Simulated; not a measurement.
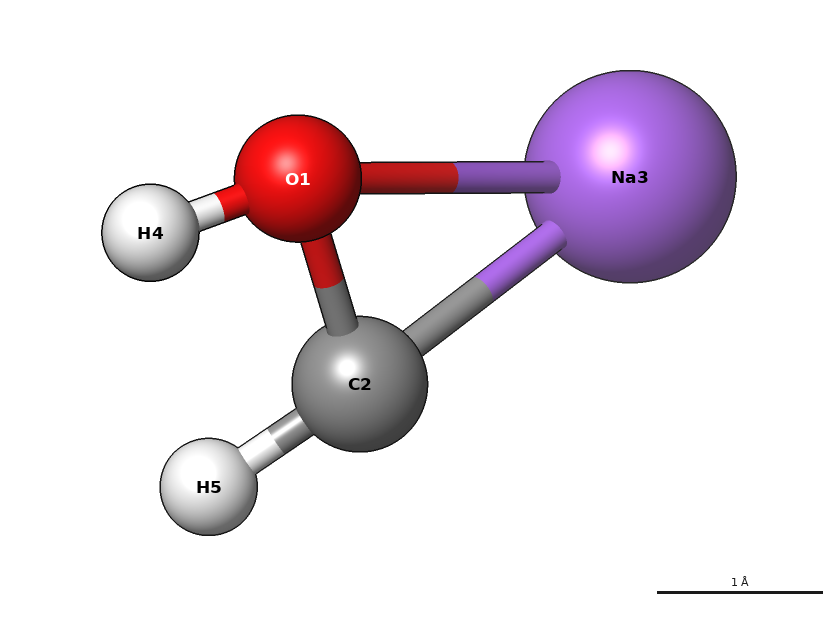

Source: calculation with the program.

Numbered structure. Charge 0, doublet. Geometry: a frame of the PBE0-D4/def2-SVP trajectory.

Estimate the angles C2–O1–Na3, C2–O1–H4, Na3–O1–H4, O1–C2–Na3, O1–C2–H5, Na3–C2–H5, O1–Na3–C2.

```csv
angle,degrees
C2–O1–Na3,60.3
C2–O1–H4,95.0
Na3–O1–H4,150.8
O1–C2–Na3,86.1
O1–C2–H5,107.6
Na3–C2–H5,148.3
O1–Na3–C2,33.5
```

The run behind this (5 atoms in its input) took 2.9 s of wall time on 2 threads of Arm Neoverse V2. The host was shared with other jobs. The program was a development build.
